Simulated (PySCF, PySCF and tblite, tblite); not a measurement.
# C9H11N: a path driven as a shift of bonds, and NMR exchange, part 2 of 2

PySCF and tblite. Atoms count from 0.

### Step 8. Shieldings, start: PBE0/pcSseg-1

What the job is given:

```
{"job": {"kind": "nmr", "xc": "PBE0", "basis": "pcSseg-1", "pop": false}, "charge": 0, "multiplicity": 1}
N     -2.395110     0.444900     1.347920
C     -1.397665    -0.550676     1.730026
C     -0.205332    -0.556478     0.819889
C      1.002201    -0.029577     1.052646
C      1.845939    -0.029565    -0.200462
C      1.434318     1.344465    -0.673564
C      0.373941     1.268519    -1.479458
C      0.026968    -0.126982    -1.748310
C     -0.271914    -1.076621    -0.552643
C      1.103640    -0.979247    -1.141449
H     -2.710393     0.266436     0.399252
H     -1.974617     1.369211     1.356716
H     -1.084966    -0.333423     2.754349
H     -1.889728    -1.528304     1.716903
H      1.320645     0.459536     1.956627
H      2.911587    -0.197033    -0.066626
H      1.880364     2.240392    -0.279158
H     -0.176094     2.096071    -1.892499
H     -0.465992    -0.384612    -2.674568
H     -0.941722    -1.896367    -0.772354
H      1.605010    -1.783701    -1.654052
```

Output:

```text
coarse grid: 17656 points
cycle   1  E = -403.5997004477  dE =  1.934e+00  |g| = 4.701e-01  |ddm| = 4.323e+00
cycle   2  E = -403.5924992265  dE =  7.201e-03  |g| = 5.294e-01  |ddm| = 1.148e+00
cycle   3  E = -403.6580863594  dE = -6.559e-02  |g| = 5.826e-02  |ddm| = 6.370e-01
cycle   4  E = -403.6586470860  dE = -5.607e-04  |g| = 2.361e-02  |ddm| = 9.319e-02
cycle   5  E = -403.6587421742  dE = -9.509e-05  |g| = 1.313e-02  |ddm| = 3.644e-02
cycle   6  E = -403.6587831630  dE = -4.099e-05  |g| = 3.907e-03  |ddm| = 1.670e-02
cycle   7  E = -403.6587868106  dE = -3.648e-06  |g| = 7.286e-04  |ddm| = 4.009e-03
final grid: 170960 points
cycle   8  E = -403.7164552590  dE = -5.429e-05  |g| = 9.461e-03  |ddm| = 5.719e-02
cycle   9  E = -403.7164454475  dE =  9.811e-06  |g| = 1.165e-02  |ddm| = 2.589e-02
cycle  10  E = -403.7164781215  dE = -3.267e-05  |g| = 9.961e-04  |ddm| = 1.428e-02
cycle  11  E = -403.7164783054  dE = -1.839e-07  |g| = 4.858e-04  |ddm| = 1.394e-03
cycle  12  E = -403.7164783614  dE = -5.600e-08  |g| = 1.302e-04  |ddm| = 5.627e-04
cycle  13  E = -403.7164783650  dE = -3.627e-09  |g| = 4.566e-05  |ddm| = 1.550e-04
cycle  14  E = -403.7164783655  dE = -4.865e-10  |g| = 1.201e-05  |ddm| = 5.505e-05
converged SCF energy = -403.7164783655

GIAO shielding tensors (ppm)
atom      isotropic    diamagn.    paramagn.     s11        s22        s33       span
  0 N      232.759     318.737     -85.978    199.377    240.258    258.642     59.265
  1 C      138.872     239.342    -100.470    115.847    144.707    156.063     40.216
  2 C       47.582     256.442    -208.860    -43.621     42.747    143.620    187.241
  3 C       57.624     251.074    -193.450    -18.941     47.308    144.504    163.445
  4 C      130.778     250.947    -120.169    114.865    131.669    145.800     30.935
  5 C       49.116     253.980    -204.864    -44.745     38.062    154.029    198.773
  6 C       63.615     248.168    -184.553    -24.986     60.765    155.067    180.053
  7 C      142.214     249.242    -107.028    100.325    146.403    179.914     79.588
  8 C      141.315     245.128    -103.813    104.902    136.431    182.610     77.708
  9 C      136.036     252.228    -116.192     89.019    129.369    189.720    100.701
 10 H       31.442      32.484      -1.043     24.958     30.596     38.770     13.812
 11 H       31.966      32.261      -0.294     26.338     29.804     39.757     13.419
 12 H       28.382      28.036       0.346     23.249     28.219     33.676     10.427
 13 H       28.264      27.643       0.620     23.681     27.762     33.348      9.667
 14 H       26.218      33.605      -7.387     23.338     26.505     28.812      5.473
 15 H       28.734      33.058      -4.324     24.092     25.189     36.920     12.828
 16 H       25.780      31.590      -5.810     22.791     26.094     28.454      5.662
 17 H       26.520      30.417      -3.897     23.998     26.002     29.562      5.565
 18 H       28.801      31.486      -2.685     22.681     26.518     37.205     14.524
 19 H       29.066      32.157      -3.091     23.245     27.272     36.681     13.436
 20 H       28.798      33.500      -4.702     22.907     25.890     37.598     14.691
```

Wall time 35 s (1 thread of Arm Neoverse V2, shared host); peak memory 1.1 GiB.

In short: HOMO -6.18 eV, LUMO 0.03 eV; dipole 1.32 D.

### Step 9. Shieldings, saddle of leg 1: PBE0/pcSseg-1

What the job is given:

```
{"job": {"kind": "nmr", "xc": "PBE0", "basis": "pcSseg-1", "pop": false}, "charge": 0, "multiplicity": 1}
N     -2.297494     0.552279     1.320479
C     -1.394740    -0.541545     1.673538
C     -0.192205    -0.625743     0.778846
C      0.957070     0.158174     0.913618
C      1.895021    -0.077501    -0.231088
C      1.250149     1.262253    -0.421777
C      0.297555     1.200180    -1.436273
C      0.114089    -0.126884    -1.818022
C     -0.178056    -1.229811    -0.481481
C      1.137912    -1.003269    -1.161595
H     -2.615671     0.436989     0.363096
H     -1.798611     1.435476     1.367318
H     -1.082008    -0.386769     2.709698
H     -1.968818    -1.470480     1.619722
H      1.259815     0.622809     1.836607
H      2.959902    -0.188474    -0.087704
H      1.671648     2.176945    -0.042404
H     -0.323800     2.020939    -1.747286
H     -0.466100    -0.437024    -2.669750
H     -0.876527    -1.989425    -0.789007
H      1.650870    -1.789117    -1.696535
```

Output:

```text
coarse grid: 17656 points
cycle   1  E = -403.5783042550  dE =  2.029e+00  |g| = 4.692e-01  |ddm| = 4.360e+00
cycle   2  E = -403.5700791342  dE =  8.225e-03  |g| = 5.324e-01  |ddm| = 1.229e+00
cycle   3  E = -403.6365280322  dE = -6.645e-02  |g| = 5.440e-02  |ddm| = 7.098e-01
cycle   4  E = -403.6370641421  dE = -5.361e-04  |g| = 1.561e-02  |ddm| = 1.009e-01
cycle   5  E = -403.6371060994  dE = -4.196e-05  |g| = 8.127e-03  |ddm| = 3.204e-02
cycle   6  E = -403.6371197838  dE = -1.368e-05  |g| = 2.007e-03  |ddm| = 1.088e-02
cycle   7  E = -403.6371206065  dE = -8.227e-07  |g| = 8.711e-04  |ddm| = 3.323e-03
final grid: 170960 points
cycle   8  E = -403.6944709785  dE = -5.402e-05  |g| = 9.882e-03  |ddm| = 5.715e-02
cycle   9  E = -403.6944588612  dE =  1.212e-05  |g| = 1.243e-02  |ddm| = 2.903e-02
cycle  10  E = -403.6944953079  dE = -3.645e-05  |g| = 1.236e-03  |ddm| = 1.680e-02
cycle  11  E = -403.6944956133  dE = -3.054e-07  |g| = 5.845e-04  |ddm| = 2.101e-03
cycle  12  E = -403.6944957039  dE = -9.066e-08  |g| = 1.368e-04  |ddm| = 8.358e-04
cycle  13  E = -403.6944957081  dE = -4.125e-09  |g| = 4.575e-05  |ddm| = 1.807e-04
cycle  14  E = -403.6944957086  dE = -4.918e-10  |g| = 1.046e-05  |ddm| = 6.183e-05
converged SCF energy = -403.6944957086

GIAO shielding tensors (ppm)
atom      isotropic    diamagn.    paramagn.     s11        s22        s33       span
  0 N      242.861     319.271     -76.410    200.882    239.024    288.678     87.797
  1 C      139.624     240.343    -100.720    113.697    146.619    158.555     44.858
  2 C       68.362     252.729    -184.367     22.053     26.070    156.963    134.910
  3 C      112.938     249.590    -136.651     51.093    118.230    169.492    118.399
  4 C      136.433     251.611    -115.178    111.685    131.941    165.673     53.988
  5 C      110.439     251.750    -141.311     39.279    123.934    168.103    128.824
  6 C       82.369     247.313    -164.943     29.425     51.527    166.157    136.732
  7 C      110.437     251.751    -141.314     39.276    123.933    168.103    128.828
  8 C      112.939     249.590    -136.651     51.101    118.225    169.491    118.390
  9 C      136.433     251.613    -115.181    111.685    131.940    165.673     53.988
 10 H       32.551      32.557      -0.007     25.247     32.570     39.835     14.588
 11 H       32.551      32.557      -0.006     25.248     32.569     39.837     14.589
 12 H       28.355      28.012       0.343     23.075     27.826     34.165     11.091
 13 H       28.356      28.013       0.343     23.075     27.828     34.165     11.090
 14 H       27.387      33.123      -5.736     20.909     27.201     34.053     13.143
 15 H       29.331      33.371      -4.041     22.924     25.206     39.862     16.938
 16 H       27.018      31.884      -4.867     20.154     26.760     34.139     13.985
 17 H       27.772      30.825      -3.053     22.982     26.335     33.997     11.015
 18 H       27.017      31.884      -4.867     20.154     26.760     34.138     13.985
 19 H       27.387      33.123      -5.736     20.909     27.200     34.053     13.144
 20 H       29.331      33.372      -4.041     22.924     25.206     39.862     16.939
```

It took 35 s on 1 thread of Arm Neoverse V2, shared host; peak memory 1.1 GiB.

This run: HOMO -5.55 eV, LUMO -0.35 eV; dipole 1.41 D.

### Step 10. Barriers, rates and exchange

What the job is given:

```
{"job": {"smiles": "NCC1=C[C@@H]2C=C[C@@H]3[C@H]1[C@H]23", "charge": 0, "mult": 1, "motion": "shift", "what": "Cope rearrangement", "atoms": [3, 2, 8, 7, 6, 5], "drives": [{"terms": [["d", [8, 7], 1], ["d", [3, 5], -1]], "neg": true, "n": 14}], "study": "path", "level": {"kind": "nmr", "xc": "PBE0", "basis": "pcSseg-1"}, "fields": [200, 250, 300], "first": 2, "seed": 114, "kind": "path"}, "charge": 0, "multiplicity": 1}
N     -2.395110     0.444900     1.347920
C     -1.397665    -0.550676     1.730026
C     -0.205332    -0.556478     0.819889
C      1.002201    -0.029577     1.052646
C      1.845939    -0.029565    -0.200462
C      1.434318     1.344465    -0.673564
C      0.373941     1.268519    -1.479458
C      0.026968    -0.126982    -1.748310
C     -0.271914    -1.076621    -0.552643
C      1.103640    -0.979247    -1.141449
H     -2.710393     0.266436     0.399252
H     -1.974617     1.369211     1.356716
H     -1.084966    -0.333423     2.754349
H     -1.889728    -1.528304     1.716903
H      1.320645     0.459536     1.956627
H      2.911587    -0.197033    -0.066626
H      1.880364     2.240392    -0.279158
H     -0.176094     2.096071    -1.892499
H     -0.465992    -0.384612    -2.674568
H     -0.941722    -1.896367    -0.772354
H      1.605010    -1.783701    -1.654052
```

Output:

```text
stationary points (kcal/mol above the start)
  n  kind          group   xTB      DFT    lowest mode
  0  minimum      C1       0.00     0.00      49.6
  1  saddle       Cs       6.56    14.03    -406.7
  2  minimum      C1      -0.00     0.00      48.8

GFN2-xTB energies: T/K, barrier G, reaction G (kcal/mol), k forward, k back (1/s)
 150.00     5.61    -0.00   2.08e+04   2.06e+04
 200.00     5.65    -0.00   2.82e+06   2.79e+06
 250.00     5.69    -0.00   5.52e+07   5.47e+07
 298.15     5.74    -0.01   3.84e+08   3.81e+08
 350.00     5.81    -0.01   1.73e+09   1.71e+09
 400.00     5.87    -0.01   5.14e+09   5.09e+09
 500.00     6.04    -0.01    2.4e+10   2.37e+10

PBE0/pcSseg-1 + D3(BJ) energies: T/K, barrier G, reaction G (kcal/mol), k forward, k back (1/s)
 150.00    13.08    -0.00   2.72e-07   2.69e-07
 200.00    13.12    -0.00     0.0194     0.0192
 250.00    13.16    -0.00       16.3       16.1
 298.15    13.21    -0.01   1.29e+03   1.27e+03
 350.00    13.28    -0.01   3.74e+04   3.71e+04
 400.00    13.35    -0.01   4.26e+05   4.22e+05
 500.00    13.51    -0.01    1.3e+07   1.29e+07
```

Barriers by level (kcal/mol; entropies in cal/(mol K)). Zero-point and thermal terms come from xTB in every row. ΔG‡ leaves symmetry out; the rate counts one path; effective ΔG‡, where given, is the barrier that would give that rate by Eyring's equation alone:

```
                 level    ΔE‡  with zero-point    ΔH‡   ΔS‡  ΔG‡ (298 K)  ΔE of reaction  k at 298 K (1/s)  effective ΔG‡
              GFN2-xTB   6.56             5.57   5.39  -1.2         5.74            0.00           3.8e+08           5.74
PBE0/pcSseg-1 + D3(BJ)  14.03            13.04  12.86  -1.2        13.21            0.00           1.3e+03          13.21
```

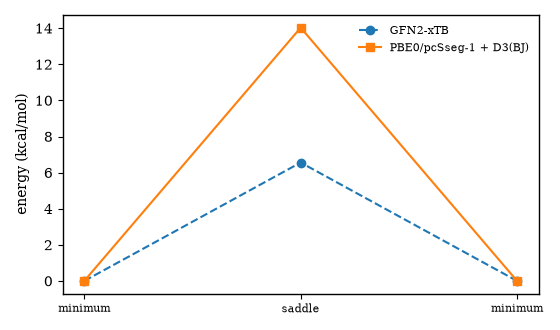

The xTB stationary points, at both levels.

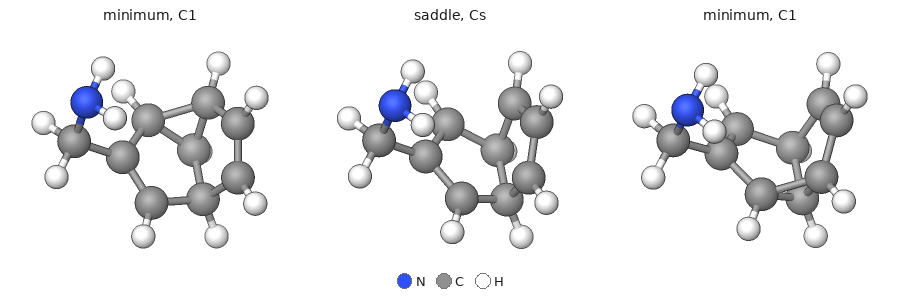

The stationary points in order.

Sites that the driver pairs across this motion, and where their lines would merge (no couplings; faster rotations or exchange between molecules can average them sooner):

```
nucleus  sites: shielding (ppm)  proton frequency (MHz)  spread (Hz)  coalescence (K)  lines at 298 K
    13C     C5: 49.1; C7: 142.2                     300         7024              335               2
    13C     C3: 57.6; C8: 141.3                     300         6315              333               2
     1H  H16: 25.78; H18: 28.80                     300          906              304               2
     1H  H14: 26.22; H19: 29.07                     300          854              303               2
     1H  H10: 31.44; H11: 31.97                     300          157              282               1
     1H  H12: 28.38; H13: 28.26                     300           35              265               1
     1H  H15: 28.73; H20: 28.80                     300           19              259               1
```

### Step 11. Summary of results

The summary covers parts 1 to 2.

| quantity | value |
| --- | --- |
| barrier (PBE0/pcSseg-1 + D3(BJ)) | ΔE‡ 14.0, ΔG‡(298 K) 13.2 kcal/mol |
| barrier (GFN2-xTB) | ΔE‡ 6.6 kcal/mol |
| rate at 298 K | 1.3e+03 s⁻¹ |
| end of the path | the start, renumbered or mirrored |
| coalescence of 13C C5 | 335 K at 300 MHz |

DFT puts the top 14.0 kcal/mol above the start (xTB: 6.6); the rate from the DFT barrier is 1.3e+03 s⁻¹ at 298 K. An error of 1.4 kcal/mol changes that rate tenfold. The 13C lines of C5 and its partners, 7024 Hz apart at 300 MHz, merge at 335 K, so by this path alone the exchange at 298 K is slow for them; other paths were not followed.
